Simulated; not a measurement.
# Bi3Se: which structure is lowest, part 2 of 4

Aim: relax 2 candidate structures of Bi3Se by the same steps and rank them by energy.

DFT PBE, scalar-relativistic, plane waves, PAW. The steps go on from the part before.

## Step 3: Full relaxation (candidate A)

The input, input.yaml:

```yaml
crystal:
  lattice:
    - [-2.369802647, 2.369802647, 5.2935851336]
    - [2.369802647, -2.369802647, 5.2935851336]
    - [2.369802647, 2.369802647, -5.2935851336]
  atoms:
    - { symbol: Bi, position: [0.5, 0.5, 0.0] }
    - { symbol: Bi, position: [0.25, 0.75, 0.5] }
    - { symbol: Bi, position: [0.75, 0.25, 0.5] }
    - { symbol: Se, position: [0.0, 0.0, 0.0] }
basis:
  ecutwfc: 420
kpoints:
  mp_grid: { grid: [14, 14, 14] }
hamiltonian:
  xc: pbe
scf:
  occupations: { method: gaussian, width: 0.1 }
output:
  forces: true
  stress: true
  eigenvalues: true
  write_density: true
  write_potential: true
  elf: true
  volumetric_format: npy
relax:
  adjacent_minimum: "off"
  f_tol: 0.01
  max_steps: 80
  cell: { stress_tol: 0.05 }
```

On the command line:

```sh
dft run input.yaml --threads 1 --pin off --max-ram 2560MiB --backend cpu --events-out ev --progress --plain --runs-dir out
```

What it wrote:

```text
Warning: RAYON_NUM_THREADS=1 ignored (pool sized by the plan → 1); use --threads N
Engine: dft, x86_64-unknown-linux-gnu
Pseudopotentials: kind: paw
Pseudopotential: Bi, paw, valence charge 15, recommended cutoff 420 eV (normal), Bi.paw
Pseudopotential: Se, paw, valence charge 16, recommended cutoff 420 eV (normal), Se.paw
Functional definition: PBE
  parameter kappa = 0.804
  parameter beta = 0.06672455060314922
  exchange = pbe_x(kappa = kappa, mu = beta*pi^2/3)
  correlation = pbe_c(beta = beta)
Crystal: 4 atoms, lattice volume = 118.914 Å³
Basis set: ecut = 420 eV, 2289 PW (Γ), exchange–correlation on 90×90×90 points (8 copies of the dense FFT grid, shifted against one another)
Bands: 37, of which v1, the nominal top of the filled ones, is band 31 counted from 1 (30 counted from 0)
Symmetry: 16 space group operations
Space group: I4/mmm (ITA 139), of the structure as read, at distance tolerance 4.9e-5 Å
k-points: 244 of 2744
Non-local potential: Bi, projectors of the file, l = 0: 2, l = 1: 2, l = 2: 2, l = 3: 2
Non-local potential: Se, projectors of the file, l = 0: 2, l = 1: 2, l = 2: 3, l = 3: 1
PAW form: soft (Blöchl's): semilocal exchange-correlation on the pseudo side does not see the compensation charge
PAW one-centre angular grid: Bi, 590 points (default); XC on 64 Gauss nodes
PAW one-centre angular grid: Se, 590 points (default); XC on 64 Gauss nodes
Initial density: superposition of atomic densities (neutral atoms: chi_scale 0, normalization atom), corrected by the library's trained network
Initial wavefunctions: pseudopotential atomic-orbital guess
Functional: x = pbe(κ = 0.804, μ = 0.2195149727645171), c = pbe(β = 0.06672455060314922)
SCF iter   1: F=—  HF=-42658.036238 eV  |F-HF|=—  |Δ(HF+E_count)|=         —  Δρ=1.78e-3  dr2=6.53e-3  ethr=1.77e-3  ⟨swp⟩=7.4  Hψ=38826  notcnv=0
preconditioner: auto → Kerker (q_TF=auto, 2.441 Å⁻¹)  [metal: Δε(μ)=0.006 eV  Ē_g=18.559 eV  σ=0.100 eV  W_gap=0.03  n_scr=32 (ndim 8)  ℏωp=24.3 eV  f_vac=0.000  D(μ)=3.36/eV (n_scr^D=30)]
SCF iter   2: F=—  HF=-42658.033665 eV  |F-HF|=—  |Δ(HF+E_count)|=   2.57e-3  Δρ=9.12e-4  dr2=1.61e-3  ethr=1.07e-5  ⟨swp⟩=2.1  Hψ=17217  notcnv=0
SCF iter   3: F=—  HF=-42658.033472 eV  |F-HF|=—  |Δ(HF+E_count)|=   1.93e-4  Δρ=3.73e-4  dr2=2.79e-4  ethr=2.65e-6  ⟨swp⟩=2.6  Hψ=13665  notcnv=0
SCF iter   4: F=—  HF=-42658.033400 eV  |F-HF|=—  |Δ(HF+E_count)|=   7.21e-5  Δρ=1.48e-4  dr2=3.54e-5  ethr=4.57e-7  ⟨swp⟩=2.0  Hψ=16215  notcnv=0
SCF iter   5: F=—  HF=-42658.033390 eV  |F-HF|=—  |Δ(HF+E_count)|=   1.00e-5  Δρ=4.49e-5  dr2=3.33e-6  ethr=5.80e-8  ⟨swp⟩=2.0  Hψ=14996  notcnv=0
SCF iter   6: F=—  HF=-42658.033390 eV  |F-HF|=—  |Δ(HF+E_count)|=   2.00e-7  Δρ=2.12e-5  dr2=6.93e-7  ethr=5.47e-9  ⟨swp⟩=2.1  Hψ=11628  notcnv=0
SCF iter   7: F=-42658.033390 eV  HF=-42658.033390 eV  |F-HF|=8.73e-11  |Δ(HF+E_count)|=   3.39e-8  Δρ=4.56e-6  dr2=3.74e-8  ethr=1.64e-10  ⟨swp⟩=11.6  Hψ=73216  notcnv=0
SCF 1 converged in 7 iterations: F = -42658.033390 eV  dr2 = 3.74e-8
relax step   1: F+E_penalty+E_count = -42658.03338996 eV  Δ(F+E_penalty+E_count) = +0.000e0 eV  max|allowed force component| = 3.469e-18 eV/Å  Δτ_max = 0.0000 Å  P = -1.085 GPa  Ω = 118.914 Å³  (7 SCF iters, dr2 threshold 1.00e-7 eV, accepted)
Crystal: 4 atoms, lattice volume = 115.453 Å³
Basis set: ecut = 420 eV, 2257 PW (Γ), exchange–correlation on 90×90×90 points (8 copies of the dense FFT grid, shifted against one another)
Initial density: handed on by an earlier stage of this run
Initial wavefunctions: those handed on with the density
iter 1 solved again at ethr=1.03e-5 eV; its pass at ethr=3.10e-3 eV (dr2=6.26e-3 eV) is discarded
SCF iter   1: F=—  HF=-42658.045952 eV  |F-HF|=—  |Δ(HF+E_count)|=         —  Δρ=1.16e-3  dr2=5.98e-3  ethr=1.03e-5  ⟨swp⟩=2.8  Hψ=50086  notcnv=0
preconditioner: auto → Kerker (q_TF=auto, 2.453 Å⁻¹)  [metal: Δε(μ)=0.005 eV  Ē_g=18.681 eV  σ=0.100 eV  W_gap=0.03  n_scr=32 (ndim 8)  ℏωp=24.7 eV  f_vac=0.000  D(μ)=3.32/eV (n_scr^D=30)]
SCF iter   2: F=—  HF=-42658.045076 eV  |F-HF|=—  |Δ(HF+E_count)|=   8.76e-4  Δρ=5.79e-4  dr2=1.60e-3  ethr=9.81e-6  ⟨swp⟩=1.2  Hψ=9080  notcnv=0
SCF iter   3: F=—  HF=-42658.044750 eV  |F-HF|=—  |Δ(HF+E_count)|=   3.26e-4  Δρ=2.49e-4  dr2=2.86e-4  ethr=2.62e-6  ⟨swp⟩=2.0  Hψ=11430  notcnv=0
SCF iter   4: F=—  HF=-42658.044653 eV  |F-HF|=—  |Δ(HF+E_count)|=   9.72e-5  Δρ=1.35e-4  dr2=4.01e-5  ethr=4.69e-7  ⟨swp⟩=2.0  Hψ=16490  notcnv=0
SCF iter   5: F=—  HF=-42658.044646 eV  |F-HF|=—  |Δ(HF+E_count)|=   6.99e-6  Δρ=4.23e-5  dr2=2.74e-6  ethr=6.58e-8  ⟨swp⟩=2.1  Hψ=11556  notcnv=0
SCF iter   6: F=—  HF=-42658.044645 eV  |F-HF|=—  |Δ(HF+E_count)|=   4.84e-7  Δρ=1.21e-5  dr2=4.29e-7  ethr=4.49e-9  ⟨swp⟩=2.0  Hψ=16500  notcnv=0
SCF iter   7: F=-42658.044645 eV  HF=-42658.044645 eV  |F-HF|=2.08e-8  |Δ(HF+E_count)|=   3.00e-8  Δρ=3.88e-6  dr2=3.17e-8  ethr=6.56e-10  ⟨swp⟩=10.2  Hψ=69464  notcnv=0
SCF 2 converged in 7 iterations: F = -42658.044645 eV  dr2 = 3.17e-8
relax step   2: F+E_penalty+E_count = -42658.04464534 eV  Δ(F+E_penalty+E_count) = -1.126e-2 eV  max|allowed force component| = 1.041e-17 eV/Å  Δτ_max = 0.0000 Å  P = +0.557 GPa  Ω = 115.453 Å³  energy of the carried Pulay correction = +6.429e-4 eV  (7 SCF iters, dr2 threshold 4.00e-7 eV, accepted)
Crystal: 4 atoms, lattice volume = 116.375 Å³
iter 1 solved again at ethr=6.47e-7 eV; its pass at ethr=3.10e-3 eV (dr2=3.94e-4 eV) is discarded
SCF iter   1: F=—  HF=-42658.047426 eV  |F-HF|=—  |Δ(HF+E_count)|=         —  Δρ=3.04e-4  dr2=3.00e-4  ethr=6.47e-7  ⟨swp⟩=3.0  Hψ=48301  notcnv=0
preconditioner: auto → Kerker (q_TF=auto, 2.450 Å⁻¹)  [metal: Δε(μ)=0.003 eV  Ē_g=18.644 eV  σ=0.100 eV  W_gap=0.02  n_scr=32 (ndim 8)  ℏωp=24.6 eV  f_vac=0.000  D(μ)=3.36/eV (n_scr^D=30)]
SCF iter   2: F=—  HF=-42658.047372 eV  |F-HF|=—  |Δ(HF+E_count)|=   5.34e-5  Δρ=1.22e-4  dr2=4.97e-5  ethr=4.91e-7  ⟨swp⟩=1.5  Hψ=9212  notcnv=0
SCF iter   3: F=—  HF=-42658.047360 eV  |F-HF|=—  |Δ(HF+E_count)|=   1.24e-5  Δρ=4.96e-5  dr2=5.56e-6  ethr=8.15e-8  ⟨swp⟩=2.0  Hψ=15423  notcnv=0
SCF iter   4: F=—  HF=-42658.047358 eV  |F-HF|=—  |Δ(HF+E_count)|=   1.29e-6  Δρ=2.78e-5  dr2=1.02e-6  ethr=9.11e-9  ⟨swp⟩=2.0  Hψ=16358  notcnv=0
SCF iter   5: F=-42658.047358 eV  HF=-42658.047358 eV  |F-HF|=1.40e-8  |Δ(HF+E_count)|=   1.79e-7  Δρ=6.21e-6  dr2=6.00e-8  ethr=6.56e-10  ⟨swp⟩=10.9  Hψ=67318  notcnv=0
SCF 3 converged in 5 iterations: F = -42658.047358 eV  dr2 = 6.00e-8
relax step   3: F+E_penalty+E_count = -42658.04735830 eV  Δ(F+E_penalty+E_count) = -2.713e-3 eV  max|allowed force component| = 7.806e-18 eV/Å  Δτ_max = 0.0000 Å  P = +0.137 GPa  Ω = 116.375 Å³  energy of the carried Pulay correction = +4.719e-4 eV  (5 SCF iters, dr2 threshold 4.00e-7 eV, accepted)
[... 10 lines left out ...]
relax step   4: F+E_penalty+E_count = -42658.05034475 eV  Δ(F+E_penalty+E_count) = -2.986e-3 eV  max|allowed force component| = 1.933e-29 eV/Å  Δτ_max = 0.0000 Å  P = -0.107 GPa  Ω = 117.099 Å³  energy of the carried Pulay correction = +3.414e-4 eV  (5 SCF iters, dr2 threshold 4.00e-7 eV, accepted)
[... 12 lines left out ...]
relax step   5: F+E_penalty+E_count = -42658.05552410 eV  Δ(F+E_penalty+E_count) = -5.179e-3 eV  max|allowed force component| = 1.128e-17 eV/Å  Δτ_max = 0.0000 Å  P = -0.196 GPa  Ω = 117.974 Å³  energy of the carried Pulay correction = +1.909e-4 eV  (7 SCF iters, dr2 threshold 1.60e-7 eV, accepted)
[... 11 lines left out ...]
relax step   6: F+E_penalty+E_count = -42658.05655587 eV  Δ(F+E_penalty+E_count) = -1.032e-3 eV  max|allowed force component| = 1.561e-17 eV/Å  Δτ_max = 0.0000 Å  P = +0.009 GPa  Ω = 117.817 Å³  energy of the carried Pulay correction = +2.239e-4 eV  (6 SCF iters, dr2 threshold 1.79e-7 eV, accepted)
Initial wavefunctions: pseudopotential atomic-orbital guess (no wavefunctions were taken with the density)
iter 1 solved again at ethr=1.24e-7 eV; its pass at ethr=3.10e-3 eV (dr2=7.54e-5 eV) is discarded
SCF iter   1: F=—  HF=-42658.054285 eV  |F-HF|=—  |Δ(HF+E_count)|=         —  Δρ=4.69e-4  dr2=6.21e-6  ethr=1.24e-7  ⟨swp⟩=3.1  Hψ=65020  notcnv=0
preconditioner: auto → Kerker (q_TF=auto, 2.445 Å⁻¹)  [metal: Δε(μ)=0.000 eV  Ē_g=18.638 eV  σ=0.100 eV  W_gap=0.00  n_scr=32 (ndim 8)  ℏωp=24.4 eV  f_vac=0.000  D(μ)=3.13/eV (n_scr^D=22)]
SCF iter   2: F=—  HF=-42658.055822 eV  |F-HF|=—  |Δ(HF+E_count)|=   1.54e-3  Δρ=2.38e-4  dr2=1.62e-6  ethr=1.02e-8  ⟨swp⟩=2.0  Hψ=10586  notcnv=0
SCF iter   3: F=—  HF=-42658.056296 eV  |F-HF|=—  |Δ(HF+E_count)|=   4.74e-4  Δρ=4.84e-6  dr2=2.54e-8  ethr=2.66e-9  ⟨swp⟩=2.0  Hψ=10733  notcnv=0
SCF iter   4: F=—  HF=-42658.056297 eV  |F-HF|=—  |Δ(HF+E_count)|=   6.42e-8  Δρ=1.61e-6  dr2=2.82e-9  ethr=4.17e-11  ⟨swp⟩=2.0  Hψ=16501  notcnv=0
SCF iter   5: F=—  HF=-42658.056297 eV  |F-HF|=—  |Δ(HF+E_count)|=   2.28e-9  Δρ=7.98e-7  dr2=1.10e-9  ethr=4.62e-12  ⟨swp⟩=2.2  Hψ=16529  notcnv=0
SCF iter   6: F=—  HF=-42658.056297 eV  |F-HF|=—  |Δ(HF+E_count)|=   1.24e-9  Δρ=2.60e-7  dr2=1.25e-10  ethr=1.80e-12  ⟨swp⟩=2.0  Hψ=10803  notcnv=0
SCF iter   7: F=-42658.056297 eV  HF=-42658.056297 eV  |F-HF|=0.00e0  |Δ(HF+E_count)|=  4.37e-11  Δρ=4.34e-8  dr2=1.93e-12  ethr=1.00e-12  ⟨swp⟩=6.4  Hψ=43248  notcnv=0
SCF 7 converged in 7 iterations: F = -42658.056297 eV  dr2 = 1.93e-12
relax step   7: F+E_penalty+E_count = -42658.05629651 eV  Δ(F+E_penalty+E_count) = +2.594e-4 eV  max|allowed force component| = 3.903e-18 eV/Å  Δτ_max = 0.0000 Å  P = +0.007 GPa  Ω = 117.817 Å³  stress off target by 2.27e-2 GPa  SCF on the basis re-selected at this cell (its energy is not comparable with the rows above)  (7 SCF iters)
basis re-selected at this cell: Δ(F+E_penalty+E_count) = +2.594e-4 eV, ΔP = -0.002 GPa vs the last step (what re-selecting the basis moved, of the pressure what is left beyond the Pulay correction that the steps carried, after the strain that the cell walked since its last selection, with what the two solves' SCF thresholds leave and, on support functions, any second-order correction that the steps lacked; it is no measure of the basis error at this ecutwfc). This SCF's stress stands 2.27e-2 GPa from its target on what of the cell is left free (relax.cell.stress_tol is 5.00e-2 GPa) and its largest allowed force component is 3.90e-18 eV/Å (relax.f_tol is 1.00e-2 eV/Å): within both
SCF converged after 7 iterations
Free energy (F): -42658.056297 eV
Harris-Foulkes:  -42658.056297 eV  (|F-HF|=0.00e0)
Internal energy: -42658.040650 eV  (E = F + TS)
E sigma→0 (E₀):  -42658.048473 eV
Entropy (-TS):   -0.015647 eV (-3.912 meV/atom)
Fermi energy:    11.143511 eV
--- Per-component energies (eV) ---
  E_band       = -617.470648
  E_kinetic    = 1021.950163
  E_local      = -6545.213636  (includes V_loc(G=0)·N_el)
  E_nonlocal   = 1085.721109
  E_hartree    = 2495.055224
  E_xc         = -557.613688
  E_vxc        = -530.158188  (∫ρ·V_xc dr)
  E_paw        = -33900.686966  (= ΣΔE_a)
  E_vpaw       = -639.878717  (= ΣTr[D̂ρ^β])
  E_aug_tail   = -0.001895  (compensation charges beyond the density's cutoff)
  E_ewald      = -6257.250960
  E_smearing   = -0.015647  (= −TS)
  E_closure    = 0.000000  (closes the sum)
  Σ components = -42658.056297   (vs F -42658.056297, Δ=0.00e0)
--- Forces (eV/Å), atoms counted from 1 ---
  atom   1  Bi     0.00000000     0.00000000     0.00000000
  atom   2  Bi     0.00000000     0.00000000     0.00000000
  atom   3  Bi    -0.00000000     0.00000000     0.00000000
  atom   4  Se    -0.00000000     0.00000000     0.00000000
  max |Σ_I F_I| component: 5.20e-18 eV/Å
--- Stress (GPa, compression-positive) ---
       -0.000485       0.000000       0.000000
        0.000000      -0.000485       0.000000
        0.000000      -0.000000       0.022721
  P = ⅓ Tr σ = 0.0073 GPa (0.073 kbar)
--- Band table (eV; the first three rows and the last of 244) ---
  k-point 0: bands = ["-36.7263", "-36.7258", "-36.6724", "-36.6724", "-36.6550", "-12.2308", "-12.2183", "-12.2002", "-12.2002", "-12.1866", "-12.1098", "-12.0228", "-11.9787", "-11.9586", "-11.9586", "-11.8674", "-11.8674", "-11.8621", "-11.7879", "-11.6708", "-2.9090", "-0.5747", "1.2532", "2.4270", "5.9232", "7.7691", "7.7691", "8.3709", "8.3709", "10.0702", "11.1038", "12.5786", "12.5786", "14.5917", "15.7512", "15.7512", "16.8579"]
  k-point 1: bands = ["-36.7263", "-36.7258", "-36.6724", "-36.6724", "-36.6550", "-12.2303", "-12.2184", "-12.2004", "-12.2003", "-12.1865", "-12.1003", "-12.0181", "-11.9733", "-11.9589", "-11.9539", "-11.8725", "-11.8678", "-11.8651", "-11.7921", "-11.6823", "-2.8486", "-0.5549", "1.1868", "2.2669", "6.0017", "7.5994", "7.9942", "8.0654", "8.7138", "10.3695", "11.2528", "11.9361", "12.7034", "14.5447", "14.9560", "15.8118", "17.1945"]
  k-point 2: bands = ["-36.7263", "-36.7258", "-36.6724", "-36.6724", "-36.6550", "-12.2290", "-12.2190", "-12.2008", "-12.2004", "-12.1865", "-12.0789", "-11.9995", "-11.9595", "-11.9583", "-11.9406", "-11.8868", "-11.8786", "-11.8665", "-11.8037", "-11.7119", "-2.6712", "-0.5076", "1.0373", "1.8837", "6.2353", "7.2022", "7.4885", "8.5848", "9.6384", "10.6938", "10.8906", "11.5627", "13.0660", "13.4358", "14.3507", "15.9815", "17.3066"]
  k-point 243: bands = ["-36.7263", "-36.7258", "-36.6724", "-36.6724", "-36.6550", "-12.2349", "-12.2160", "-12.2115", "-12.2115", "-12.1930", "-12.1120", "-12.0224", "-11.9710", "-11.9412", "-11.9412", "-11.8726", "-11.8726", "-11.8582", "-11.7881", "-11.6708", "-2.2749", "-1.5664", "0.9519", "2.3981", "6.9310", "6.9310", "9.1361", "9.7156", "9.7156", "9.8661", "11.1436", "12.1387", "13.3166", "13.3166", "14.6954", "14.6954", "14.8321"]
--- Relaxed structure (6 steps of the walk, 6 accepted, 1 SCFs on fresh bases) ---
  F+E_penalty+E_count = -42658.05629651 eV   max|allowed force component| = 3.903e-18 eV/Å   (the final SCF, on the basis selected at the relaxed cell)
  cell:  # Å, volume = 117.8171 Å³
    - [-2.296704740213477, 2.296704740213477, 5.583904040097565]
    - [2.296704740213477, -2.296704740213477, 5.583904040097565]
    - [2.296704740213477, 2.296704740213477, -5.583904040097565]
  atoms:
    - { symbol: Bi, position: [0.5, 0.5, -1.6298876866312723e-36] }
    - { symbol: Bi, position: [0.25, 0.75, 0.5] }
    - { symbol: Bi, position: [0.75, 0.25, 0.5] }
    - { symbol: Se, position: [-7.441899189102785e-36, -6.141001570351769e-35, -6.539665883511454e-35] }
```

Wall time 3.8 min (1 thread of Intel Xeon 6975P-C (Granite Rapids), shared host); peak memory 1 GiB.

Relaxation path:

```csv
step,E - E(step 1) (eV/cell),largest force component (eV/Å),pressure (GPa),volume (Å³)
1,0.0000,0.0000,-1.09,118.91
2,-0.0113,0.0000,0.56,115.45
3,-0.0140,0.0000,0.14,116.37
4,-0.0170,0.0000,-0.11,117.10
5,-0.0221,0.0000,-0.20,117.97
6,-0.0232,0.0000,0.01,117.82
7,-0.0229,0.0000,0.01,117.82
```

Step 1 is the start. Step 7 repeats the geometry before it on a plane-wave basis chosen anew for that cell, so its energy need not be comparable with the rows above.

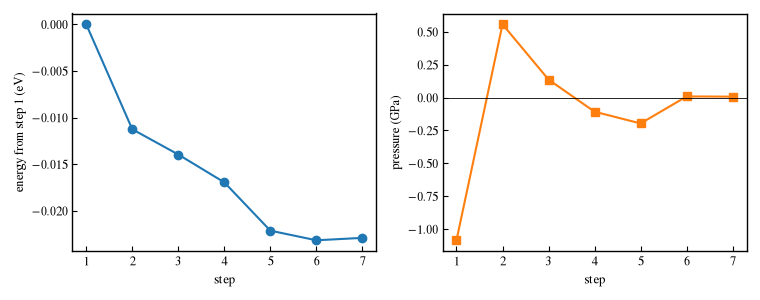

Energy and pressure along the relaxation.

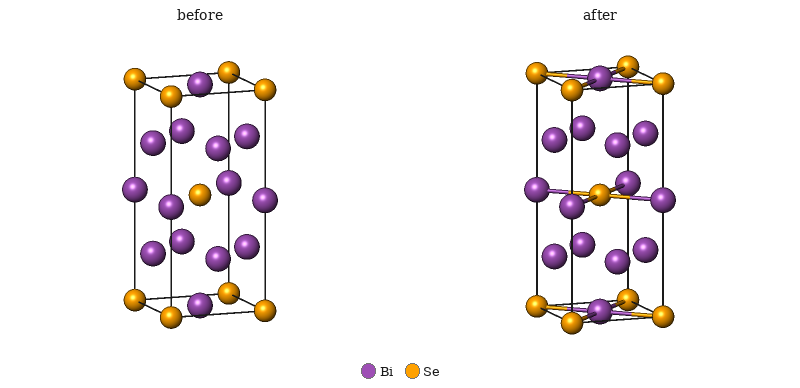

Before and after, at one scale.

Lengths and angles in the start's conventional setting:

|  | before | after | change |
| --- | --- | --- | --- |
| a (Å) | 4.740 | 4.593 | -3.1 % |
| b (Å) | 4.740 | 4.593 | -3.1 % |
| c (Å) | 10.587 | 11.168 | +5.5 % |
| volume (Å³/atom) | 29.73 | 29.45 | -0.9 % |
| shortest distance (Å) | 3.351 | 3.248 | -3.1 % |
| space group (0.01 Å) | I4/mmm | I4/mmm | same |

Forces and stress were held to the start's 16 operations: a distortion of lower symmetry was not tested.

Axes a, b and c in the maps are those of this run's conventional cell (a, b, c = 4.593, 4.593, 11.168 Å).

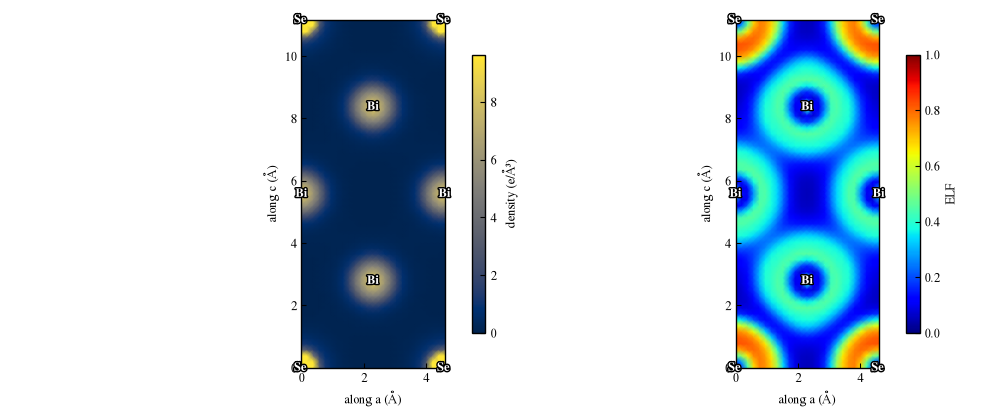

Density (left) and ELF (right) in a lattice plane of the grid's cell (edges 4.59 and 11.17 Å, at 0.000 of the third edge), which holds Bi and Se. Only atoms in the plane are labelled; the density scale stops at 9.64 e/Å³. Both are smooth fields of the valence electrons: close to the nuclei they are not physical.

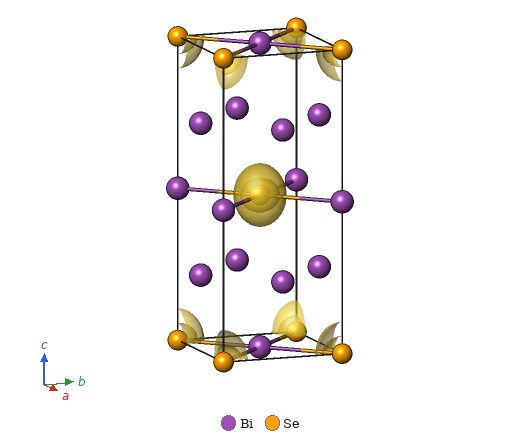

Surface of ELF = 0.76, drawn in one cell.

The highest ELF values outside the cores: 0.82 in the shell around Se, 0.8 Å from Se.

## Step 4: Candidate B: anti-BiF3 (D0_3) type (Fm-3m, No. 225)

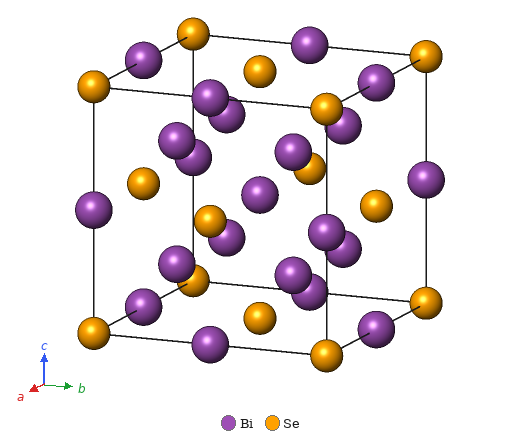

The start of candidate B, seen slightly off an axis (bismuth purple, selenium orange); 1×1×1 cells, with atoms on the faces drawn twice.

```
CELL_PARAMETERS angstrom
0.00000 4.07441 4.07441
4.07441 0.00000 4.07441
4.07441 4.07441 0.00000
ATOMIC_POSITIONS crystal
Bi 0.50000 0.50000 0.50000
Bi 0.25000 0.25000 0.25000
Bi 0.75000 0.75000 0.75000
Se 0.00000 0.00000 0.00000
```

## Step 5: Quick check of gap, pressure and forces (candidate B)

The input, input.yaml:

```yaml
crystal:
  lattice:
    - [0.0, 4.0744141771, 4.0744141771]
    - [4.0744141771, 0.0, 4.0744141771]
    - [4.0744141771, 4.0744141771, 0.0]
  atoms:
    - { symbol: Bi, position: [0.5, 0.5, 0.5] }
    - { symbol: Bi, position: [0.25, 0.25, 0.25] }
    - { symbol: Bi, position: [0.75, 0.75, 0.75] }
    - { symbol: Se, position: [0.0, 0.0, 0.0] }
basis:
  ecutwfc: 420
kpoints:
  mp_grid: { grid: [4, 4, 4] }
hamiltonian:
  xc: pbe
scf:
  occupations: { method: gaussian, width: 0.1 }
  lower_state_search: "off"
output:
  forces: true
  stress: true
  eigenvalues: true
```

On the command line:

```sh
dft run input.yaml --threads 1 --pin off --max-ram 2560MiB --backend cpu --events-out ev --progress --plain --runs-dir out
```

What it wrote, shortened:

```text
Warning: RAYON_NUM_THREADS=1 ignored (pool sized by the plan → 1); use --threads N
[...]
Pseudopotentials: kind: paw
Pseudopotential: Bi, paw, valence charge 15, recommended cutoff 420 eV (normal), Bi.paw
Pseudopotential: Se, paw, valence charge 16, recommended cutoff 420 eV (normal), Se.paw
Functional definition: PBE
[...]
Crystal: 4 atoms, lattice volume = 135.277 Å³
[...]
--- Forces (eV/Å), atoms counted from 1 ---
  atom   1  Bi     0.00000000    -0.00000000     0.00000000
  atom   2  Bi    -0.00000000    -0.00000000    -0.00000000
  atom   3  Bi     0.00000000     0.00000000     0.00000000
  atom   4  Se     0.00000000     0.00000000     0.00000000
[...]
--- Stress (GPa, compression-positive) ---
       -6.712894       0.000000       0.000000
        0.000000      -6.712894      -0.000000
        0.000000       0.000000      -6.712894
  P = ⅓ Tr σ = -6.7129 GPa (-67.129 kbar)
--- Band table (eV; the first three rows and the last of 8) ---
[...]
```

Wall time 1.5 s (1 thread of Intel Xeon 6975P-C (Granite Rapids), shared host); peak memory 0.45 GiB.

The probe gives pressure -6.7 GPa, largest force 0.00 eV/Å, gap on this mesh none (metal). Stress or forces are large, so a loose relaxation on a coarse mesh comes first.

(Continued in part 3 of 4.)
